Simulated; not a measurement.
# How fast states decay through Cd2I2BrF, part 2 of 3

Wanted: the relaxed cell of Cd2I2BrF, its band edges and its decay constants. It is built by putting F for part of the Br in the CdIBr structure of space group R3m, with the volume rescaled by atomic radii. The parent structure comes from the Materials Project.

PBE DFT, plane waves, PAW files (the session's first sound run).

So far. Step 2 (Cell and atoms at rest): The largest force component on a free atom ends at 0.0044 eV/Å.

The structure was built from a prototype and need not be the compound's stable phase.

### 3. The bulk crystal and its band edges

The energy window and the wavevectors of the next steps follow from the band edges, so these are searched first, off the mesh as well.

Contents of input.yaml:

```yaml
crystal:
  lattice:
    - [2.0580559917, 1.1882191808, 12.7415831446]
    - [-2.0580559917, 1.1882191808, 12.7415831446]
    - [0.0, -2.3764383616, 12.7415831446]
  atoms:
    - { symbol: Cd, position: [0.7298899366, 0.7298899366, 0.7298899366] }
    - { symbol: Cd, position: [0.2010819586, 0.2010819586, 0.2010819586] }
    - { symbol: I, position: [0.0171638637, 0.0171638637, 0.0171638637] }
    - { symbol: I, position: [0.8206540019, 0.8206540019, 0.8206540019] }
    - { symbol: Br, position: [0.5747325743, 0.5747325743, 0.5747325743] }
    - { symbol: F, position: [0.416477655, 0.416477655, 0.416477655] }
kpoints:
  mp_grid: { grid: [8, 8, 8] }
  band_path: { path: [VBM, CBM], npoints: 30 }
scf:
  occupations: { method: fixed }
hamiltonian:
  xc: pbe
output:
  eigenvalues: true
  write_potential: true
  write_density: true
  volumetric_format: npy
  elf: true
```

Command:

```sh
$ dft run input.yaml --threads 2 --pin off --max-ram 4096MiB --backend cpu --events-out ev --progress --plain --runs-dir out
```

Numbers of over 12 decimals in the logs are rounded to 6 here.

The log of the run:

```text
[...]
Crystal: 6 atoms, lattice volume = 186.951 Å³
Basis set: ecut = 420 eV, 3625 PW (Γ), FFT grids on a1−a2, a2, −a2+a3
Bands: 53, of which v1, the nominal top of the filled ones, is band 44 counted from 1 (43 counted from 0)
Symmetry: 6 space group operations
[...]
k-points: 65 of 512 (time reversal used)
[...]
SCF iter   1: F=—  HF=-35129.276825 eV  |F-HF|=—  |Δ(HF+E_count)|=         —  Δρ=1.46e-3  dr2=2.25e-2  ethr=1.77e-3  ⟨swp⟩=5.9  Hψ=11004  notcnv=0  defer=446
[...]
SCF iter   8: F=-35129.273355 eV  HF=-35129.273355 eV  |F-HF|=4.55e-8  |Δ(HF+E_count)|=   2.65e-7  Δρ=5.36e-6  dr2=5.87e-8  ethr=1.14e-10  ⟨swp⟩=15.2  Hψ=16782  notcnv=0
SCF 1 converged in 8 iterations: F = -35129.273355 eV  dr2 = 5.87e-8
[...]
NSCF: frozen V_eff on 32 k-points
[...]
SCF converged after 8 iterations
Free energy (F): -35129.273355 eV
[...]
Internal energy: -35129.273355 eV  (E = F + TS)
E sigma→0 (E₀):  -35129.273355 eV
Fermi energy:    5.464134 eV
[...]
--- Band table (eV; the first three rows and the last of 65) ---
  k-point 0: bands = [... 40 lower, 4.7205, 4.7205, 5.4639, 5.4639, 6.7222, 8.2390, 9.4672, 10.5585, ... 5 higher]
  k-point 1: bands = [... 40 lower, 4.2540, 4.6347, 4.8941, 5.3692, 7.1634, 8.4114, 9.9718, 10.9530, ... 5 higher]
  k-point 2: bands = [... 40 lower, 3.9091, 4.2182, 4.4617, 5.1689, 7.7338, 8.3406, 10.0555, 10.8676, ... 5 higher]
  k-point 64: bands = [... 40 lower, 4.7203, 4.7203, 5.4641, 5.4641, 7.1133, 7.8422, 9.4846, 10.6049, ... 5 higher]
```

Elapsed: 59 s, on 2 threads of Arm Neoverse V2, shared host; peak memory 0.71 GiB.

Numbers from this step:

| Property | Result |
| --- | --- |
| free energy | -35129.2734 eV |
| Fermi energy | 5.464 eV |
| gap on the k-mesh | 1.258 eV |
| gap on path | 1.258 eV, by band count; negative where bands overlap |
| direct gap on path | 1.258 eV |
| edge places on path | 0, 0.2466 1/A along the path |

Electronic bands along the path, in eV, zero at the Fermi level (highest filled level under fixed occupations); v1 is the highest filled band, c1 the lowest empty one:

| point | v4 | v3 | v2 | v1 | c1 | c2 | c3 | c4 |
| --- | --- | --- | --- | --- | --- | --- | --- | --- |
| VBM | -0.74 | -0.74 | 0.00 | 0.00 | 1.65 | 2.38 | 4.02 | 5.14 |
| CBM | -0.74 | -0.74 | 0.00 | 0.00 | 1.26 | 2.77 | 4.00 | 5.09 |

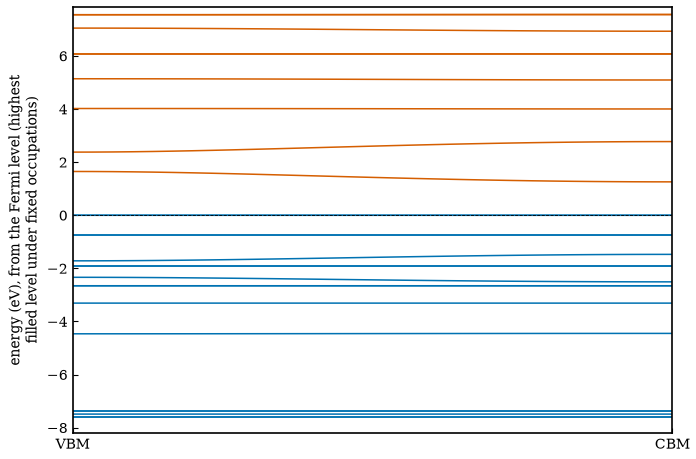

Electronic bands along the path; lines of filled and empty bands in two colours.

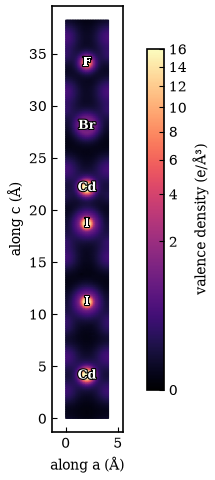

Valence density in the ac plane of the conventional cell at fractional y = 0.000, with atoms of Cd and I and Br and F within 0.2 Å of it. It is the smooth field of the valence electrons, not physical close to the nuclei. The map starts off the cell's origin, so that atoms lie inside it. The colour scale is stretched toward low values.

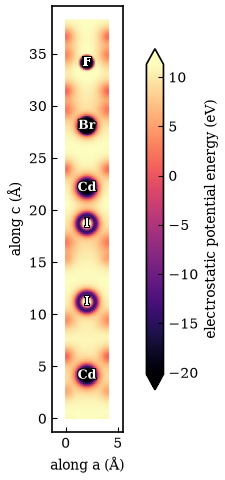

Electrostatic potential energy in the ac plane of the conventional cell at fractional y = 0.000, with atoms of Cd and I and Br and F within 0.2 Å of it. With pseudopotentials it is smooth inside the atoms' cores, unlike the true potential. The map starts off the cell's origin, so that atoms lie inside it.

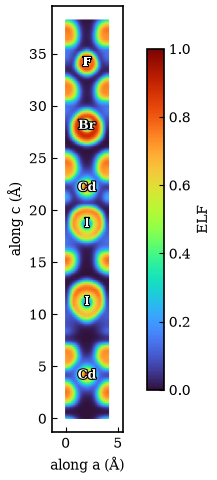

ELF in the ac plane of the conventional cell at fractional y = 0.000, with atoms of Cd and I and Br and F within 0.2 Å of it. It is the smooth field of the valence electrons, not physical close to the nuclei. The map starts off the cell's origin, so that atoms lie inside it.

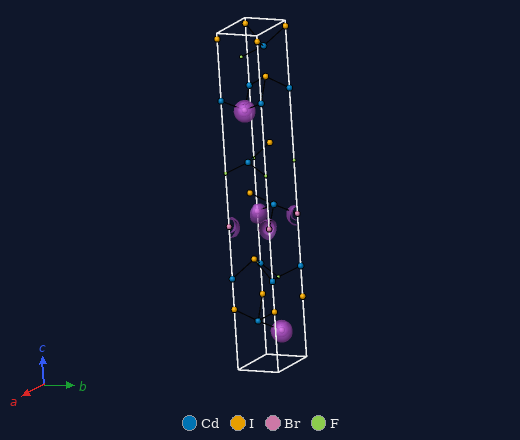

Surface of ELF = 0.81. Bonds to atoms that aren't drawn are left out.

The searched edges give 1.26 eV, as on the mesh.

### 4. Decaying states in the gap

This step: PBE DFT, plane waves, PAW files; complex bands by layer matching along the plane's normal.

The same crystal is laid in a cell whose first two vectors span the (001) plane (indices of the standard conventional cell, whose axes can be ordered otherwise than in the bulk input). At fixed energy and wavevector in the plane the solver finds all kz, real and complex. A few wavevectors are listed, (0, 0) and (0.5, 0) in units of the plane's reciprocal vectors; the slowest state needn't be among them.

Contents of input.yaml:

```yaml
crystal:
  lattice:
    - [4.116111983, 0.0, 0.0]
    - [2.058055992, 3.564657542, 0.0]
    - [2.058055992, -1.188219181, 12.741583145]
  atoms:
    - { symbol: Cd, position: [0.4597798732, 0.2701100634, 0.8103301902] }
    - { symbol: Cd, position: [0.4021639172, 0.7989180414, 0.3967541242] }
    - { symbol: I, position: [0.0343277274, 0.9828361363, 0.9485084089] }
    - { symbol: I, position: [0.6413080038, 0.1793459981, 0.5380379943] }
    - { symbol: Br, position: [0.1494651486, 0.4252674257, 0.2758022771] }
    - { symbol: F, position: [0.83295531, 0.583522345, 0.750567035] }
kpoints:
  mp_grid: { grid: [6, 6, 6] }
scf:
  occupations: { method: fixed }
hamiltonian:
  xc: pbe
output:
  eigenvalues: true
  transmission:
    leads: [[0, 0]]
    kpoints: [[0.0, 0.0], [0.5, 0.0]]
    e_range: [-1.0, 2.26]
    de: 0.05
```

The log of the run:

```text
[...]
Crystal: 6 atoms, lattice volume = 186.951 Å³
Basis set: ecut = 420 eV, 3625 PW (Γ)
Bands: 53, of which v1, the nominal top of the filled ones, is band 44 counted from 1 (43 counted from 0)
Symmetry: 6 space group operations
[...]
k-points: 32 of 216 (time reversal used)
[...]
SCF iter   1: F=—  HF=-35129.274955 eV  |F-HF|=—  |Δ(HF+E_count)|=         —  Δρ=1.46e-3  dr2=2.26e-2  ethr=1.77e-3  ⟨swp⟩=6.0  Hψ=5426  notcnv=0  defer=217
[...]
SCF iter   8: F=-35129.271522 eV  HF=-35129.271522 eV  |F-HF|=4.62e-8  |Δ(HF+E_count)|=   2.63e-7  Δρ=5.31e-6  dr2=5.88e-8  ethr=1.14e-10  ⟨swp⟩=14.9  Hψ=8253  notcnv=0
SCF 1 converged in 8 iterations: F = -35129.271522 eV  dr2 = 5.88e-8
[...]
transmission: 17 of 34 steps passed
transmission: 34 of 34 steps passed
SCF converged after 8 iterations
Free energy (F): -35129.271522 eV
[...]
Internal energy: -35129.271522 eV  (E = F + TS)
E sigma→0 (E₀):  -35129.271522 eV
Fermi energy:    5.465346 eV
[...]
--- Band table (eV; the first three rows and the last of 32) ---
  k-point 0: bands = [... 40 lower, 4.7213, 4.7213, 5.4651, 5.4651, 6.7223, 8.2392, 9.4674, 10.5591, ... 5 higher]
  k-point 1: bands = [... 40 lower, 4.7212, 4.7212, 5.4652, 5.4652, 6.8025, 8.1573, 9.4725, 10.5714, ... 5 higher]
  k-point 2: bands = [... 40 lower, 4.7211, 4.7211, 5.4653, 5.4653, 6.9906, 7.9665, 9.4811, 10.5946, ... 5 higher]
  k-point 31: bands = [... 40 lower, 3.5746, 3.9195, 3.9840, 4.6310, 7.9012, 8.5759, 10.6931, 11.1042, ... 5 higher]
--- Transmission ---
  basis      : 121 plane waves across, 17 finite elements along
  points     : 2, as listed
  energies   : 66 from -1.000000 to 2.250000 eV about the Fermi level, 0.050000 eV apart; the leads are filled to 0.628468 eV, and channels, transmission and decay are at 0.650000 eV
  crystal 0  : Br1Cd2I2F1, at the sites [0, 0], period 12.7416 Å: whole cells are its period
    offset         : up to 0.0000 Å between an atom of the period and one for which it stands
    channels       : 0.000000e0 a spin
    conductance    : none, the energies end too early or step too widely for 300 K: set another output.transmission.e_range or a lower de, or, where they end at an eighth of basis.ecutwfc, a higher one
    slowest decay  : 0.1873 /Å at (0.0000, 0.0000)
```

Wall time 28 s (2 threads); peak memory 0.54 GiB; 44 s of CPU time.

Numbers from this step:

```
free energy                                               : -35129.2715 eV
Fermi energy                                              : 5.465 eV
gap on the k-mesh                                         : 1.257 eV
level to which the leads are filled                       : 0.6285 eV from the Fermi level
decay constant at the filling level, zone centre          : 0.1873 Å⁻¹
decay constant at the filling level, slowest listed point : 0.1873 Å⁻¹
```

K parallel (0, 0); values up to 1.41441 1/Å, a degenerate pair printed once or twice; energies at which all values exceed this have no row. Table of Im kz of the slowest decaying states by energy, zero at the highest filled level on the SCF mesh:

| energy (eV) | decay 1 (Å⁻¹) | decay 2 (Å⁻¹) | decay 3 (Å⁻¹) | decay 4 (Å⁻¹) |
| --- | --- | --- | --- | --- |
| -1.0000 | 0.188 | 0.701 | 1.11 | - |
| -0.7500 | 0.213 | 0.383 | 1.10 | 1.40 |
| -0.5000 | 0.225 | 0.643 | 1.09 | 1.38 |
| -0.2500 | 0.230 | 0.640 | 1.08 | 1.36 |
| 0.0000 | 0.0524 | 0.227 | 1.07 | 1.34 |
| 0.2500 | 0.218 | 0.683 | 1.05 | 1.32 |
| 0.5000 | 0.202 | 0.746 | 1.04 | 1.30 |
| 0.7500 | 0.175 | 0.783 | 1.02 | 1.28 |
| 1.0000 | 0.133 | 0.806 | 1.00 | 1.27 |
| 1.2500 | 0.0233 | 0.822 | 0.986 | 1.25 |
| 1.5000 | 0.832 | 0.967 | 1.23 | - |
| 1.7500 | 0.0605 | 0.838 | 0.946 | 1.21 |
| 2.0000 | 0.0854 | 0.841 | 0.925 | 1.19 |
| 2.2500 | 0.0658 | 0.840 | 0.902 | 1.17 |

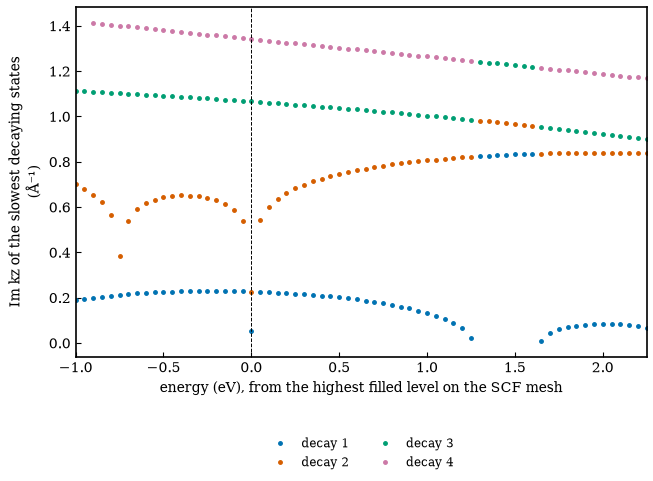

Im kz of the slowest decaying states, plotted against energy.

K parallel (0.5, 0); values up to 1.41441 1/Å, a degenerate pair printed once or twice; energies at which all values exceed this have no row. The Im kz of the slowest decaying states by energy, zero at the highest filled level on the SCF mesh:

| energy (eV) | decay 1 (Å⁻¹) | decay 2 (Å⁻¹) | decay 3 (Å⁻¹) | decay 4 (Å⁻¹) |
| --- | --- | --- | --- | --- |
| -1.0000 | 0.197 | 0.322 | 0.441 | 1.30 |
| -0.7500 | 0.366 | 0.461 | 1.27 | - |
| -0.5000 | 0.334 | 0.414 | 1.24 | - |
| -0.2500 | 0.453 | 0.558 | 1.22 | - |
| 0.0000 | 0.442 | 0.568 | 0.638 | 1.27 |
| 0.2500 | 0.432 | 0.602 | 0.694 | 1.08 |
| 0.5000 | 0.423 | 0.519 | 0.740 | 1.08 |
| 0.7500 | 0.411 | 0.479 | 0.782 | 1.05 |
| 1.0000 | 0.394 | 0.447 | 0.825 | 1.03 |
| 1.2500 | 0.369 | 0.416 | 0.878 | 0.996 |
| 1.5000 | 0.330 | 0.382 | 0.966 | 0.977 |
| 1.7500 | 0.241 | 0.336 | 0.934 | 0.973 |
| 2.0000 | 0.283 | 0.893 | 0.901 | - |
| 2.2500 | 0.292 | 0.854 | 0.867 | - |

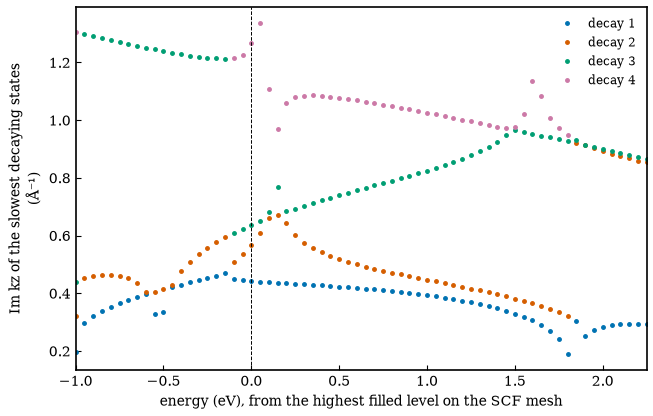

Im kz of the slowest decaying states, plotted against energy.

At +0.65 eV, the grid energy nearest the filling level (the middle of the gap on the SCF mesh), the slowest state at the listed wavevectors decays with κ = 0.187 Å⁻¹, its amplitude falling by e over 5.3 Å. Through 1 nm of this crystal that state's transmission falls by exp(−2 × 0.187 Å⁻¹ × 10 Å) = 0.024.

### 5. Decay over the two-dimensional zone

The listed points could miss the slowest state, so one energy near mid-gap is solved on a mesh of 12×12.

Edit input.yaml of step 4 so:

```diff
@@ -20,6 +20,2 @@
   eigenvalues: true
-  transmission:
-    leads: [[0, 0]]
-    kpoints: [[0.0, 0.0], [0.5, 0.0]]
-    e_range: [-1.0, 2.26]
-    de: 0.05
+  transmission: { leads: [[0, 0]], kmesh: [12, 12], e_range: [0.63, 0.64], de: 0.05 }
```

The log of the run:

```text
[...]
Crystal: 6 atoms, lattice volume = 186.951 Å³
Basis set: ecut = 420 eV, 3625 PW (Γ)
Bands: 53, of which v1, the nominal top of the filled ones, is band 44 counted from 1 (43 counted from 0)
Symmetry: 6 space group operations
[...]
k-points: 32 of 216 (time reversal used)
[...]
SCF iter   1: F=—  HF=-35129.274955 eV  |F-HF|=—  |Δ(HF+E_count)|=         —  Δρ=1.46e-3  dr2=2.26e-2  ethr=1.77e-3  ⟨swp⟩=6.0  Hψ=5426  notcnv=0  defer=217
[...]
SCF iter   8: F=-35129.271522 eV  HF=-35129.271522 eV  |F-HF|=4.62e-8  |Δ(HF+E_count)|=   2.63e-7  Δρ=5.31e-6  dr2=5.88e-8  ethr=1.14e-10  ⟨swp⟩=14.9  Hψ=8253  notcnv=0
SCF 1 converged in 8 iterations: F = -35129.271522 eV  dr2 = 5.88e-8
[...]
transmission: 51 of 323 steps passed
transmission: 102 of 323 steps passed
[...]
transmission: 323 of 323 steps passed
SCF converged after 8 iterations
Free energy (F): -35129.271522 eV
[...]
Internal energy: -35129.271522 eV  (E = F + TS)
E sigma→0 (E₀):  -35129.271522 eV
Fermi energy:    5.465346 eV
[...]
--- Band table (eV; the first three rows and the last of 32) ---
  k-point 0: bands = [... 40 lower, 4.7213, 4.7213, 5.4651, 5.4651, 6.7223, 8.2392, 9.4674, 10.5591, ... 5 higher]
  k-point 1: bands = [... 40 lower, 4.7212, 4.7212, 5.4652, 5.4652, 6.8025, 8.1573, 9.4725, 10.5714, ... 5 higher]
  k-point 2: bands = [... 40 lower, 4.7211, 4.7211, 5.4653, 5.4653, 6.9906, 7.9665, 9.4811, 10.5946, ... 5 higher]
  k-point 31: bands = [... 40 lower, 3.5746, 3.9195, 3.9840, 4.6310, 7.9012, 8.5759, 10.6931, 11.1042, ... 5 higher]
--- Transmission ---
  basis      : 121 plane waves across, 17 finite elements along
  points     : 19, standing for a mesh of 12 x 12
  energies   : 1 from 0.630000 to 0.630000 eV about the Fermi level; the leads are filled to 0.628468 eV, and channels, transmission and decay are at 0.630000 eV
[...]
channels       : 0.000000e0 a spin
    conductance    : none, crystal 0 has no channel at the energies, or these end too early or step too widely for 300 K: set another output.transmission.e_range or a lower de, or, where they end at an eighth of basis.ecutwfc, a higher one
    slowest decay  : 0.1895 /Å at (0.0000, 0.0000)
```

The job ended after 22 s (2 threads; peak memory 0.59 GiB).

This step gave:

```yaml
least_decay_constant_on_the_mesh: 0.1895 Å⁻¹
```

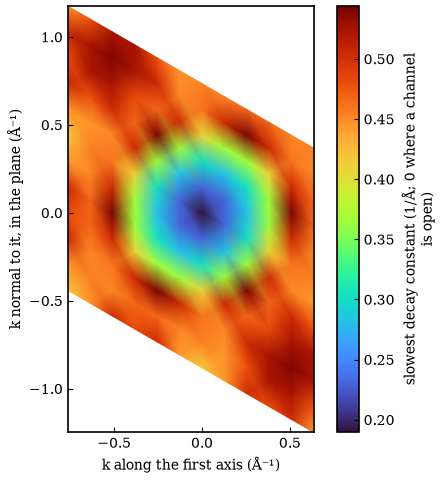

Slowest decay constant (1/Å; 0 where a channel is open) over k1 and k2. At 0.6300 eV from the Fermi level.

The least value on the mesh is 0.190 Å⁻¹ at +0.63 eV. At that energy the listed points give about 0.189 Å⁻¹ by interpolation, so the mesh holds no clearly slower state.

### 6. Band edges at another level, cutoff 1320 eV

This step: PBE DFT, plane waves, norm-conserving files.

The edges again with norm-conserving files, at the same atoms. Against that run the cutoff is 1320 eV against 420.

Contents of input.yaml:

```yaml
crystal:
  lattice:
    - [2.0580559917, 1.1882191808, 12.7415831446]
    - [-2.0580559917, 1.1882191808, 12.7415831446]
    - [0.0, -2.3764383616, 12.7415831446]
  atoms:
    - { symbol: Cd, position: [0.7298899366, 0.7298899366, 0.7298899366] }
    - { symbol: Cd, position: [0.2010819586, 0.2010819586, 0.2010819586] }
    - { symbol: I, position: [0.0171638637, 0.0171638637, 0.0171638637] }
    - { symbol: I, position: [0.8206540019, 0.8206540019, 0.8206540019] }
    - { symbol: Br, position: [0.5747325743, 0.5747325743, 0.5747325743] }
    - { symbol: F, position: [0.416477655, 0.416477655, 0.416477655] }
kpoints:
  mp_grid: { grid: [8, 8, 8] }
  band_path: { path: [VBM, CBM], npoints: 30 }
scf:
  occupations: { method: fixed }
hamiltonian:
  xc: pbe
  pseudopotentials: { kind: nc }
output:
  eigenvalues: true
```

The log of the run:

```text
[...]
Crystal: 6 atoms, lattice volume = 186.951 Å³
Basis set: ecut = 1320 eV, 20301 PW (Γ), FFT grids on a1−a3, a2−a3, a3
Bands: 41, of which v1, the nominal top of the filled ones, is band 34 counted from 1 (33 counted from 0)
Symmetry: 6 space group operations
[...]
k-points: 65 of 512 (time reversal used)
[...]
SCF iter   1: F=—  HF=-11471.696069 eV  |F-HF|=—  |Δ(HF+E_count)|=         —  Δρ=2.51e-1  dr2=1.87e2  ethr=3.10e-3  ⟨swp⟩=6.2  Hψ=11670  notcnv=0  defer=256
[...]
SCF iter  13: F=-11457.750863 eV  HF=-11457.750863 eV  |F-HF|=1.84e-8  |Δ(HF+E_count)|=   2.38e-7  Δρ=6.25e-6  dr2=6.86e-8  ethr=1.47e-10  ⟨swp⟩=14.2  Hψ=17381  notcnv=0
SCF 1 converged in 13 iterations: F = -11457.750863 eV  dr2 = 6.86e-8
[...]
SCF converged after 13 iterations
Free energy (F): -11457.750863 eV
[...]
Internal energy: -11457.750863 eV  (E = F + TS)
E sigma→0 (E₀):  -11457.750863 eV
Fermi energy:    4.636367 eV
[...]
--- Band table (eV; the first three rows and the last of 65) ---
  k-point 0: bands = [... 30 lower, 3.8958, 3.8958, 4.6362, 4.6362, 5.8942, 7.4110, 8.6409, 9.7301, ... 3 higher]
  k-point 1: bands = [... 30 lower, 3.4295, 3.8098, 4.0651, 4.5413, 6.3359, 7.5840, 9.1467, 10.1259, ... 3 higher]
  k-point 2: bands = [... 30 lower, 3.0841, 3.3907, 3.6364, 4.3407, 6.9069, 7.5134, 9.2306, 10.0416, ... 3 higher]
  k-point 64: bands = [... 30 lower, 3.8956, 3.8956, 4.6364, 4.6364, 6.2861, 7.0138, 8.6583, 9.7762, ... 3 higher]
```

It took 5 min on 2 threads; peak memory 1.8 GiB.

This step gave:

| Item | Value |
| --- | --- |
| free energy | -11457.7509 eV |
| Fermi energy | 4.636 eV |
| gap on the k-mesh | 1.258 eV |

Electronic bands along the path, in eV, zero at the Fermi level (highest filled level under fixed occupations); v1 is the highest filled band, c1 the lowest empty one:

| point | v4 | v3 | v2 | v1 | c1 | c2 | c3 | c4 |
| --- | --- | --- | --- | --- | --- | --- | --- | --- |
| VBM | -0.74 | -0.74 | 0.00 | 0.00 | 1.65 | 2.38 | 4.02 | 5.14 |
| CBM | -0.74 | -0.74 | 0.00 | 0.00 | 1.26 | 2.77 | 4.00 | 5.09 |

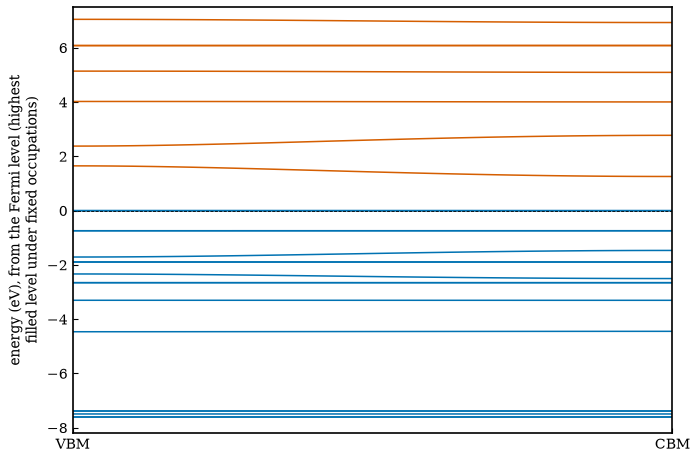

Electronic bands along the path; lines of filled and empty bands in two colours.

The searched edges give 1.26 eV, as on the mesh.

(Continued in part 3 of 3.)

[Logs are printed without paths, hosts, clocks, repeated set-up lines and the standing remarks that a program may print on its own settings, such as how far it seeks lower states.]

[Hosts, paths, dates, database ids (printed as entryN), source tags and the programs' standing remarks are cut or masked in the printed files.]
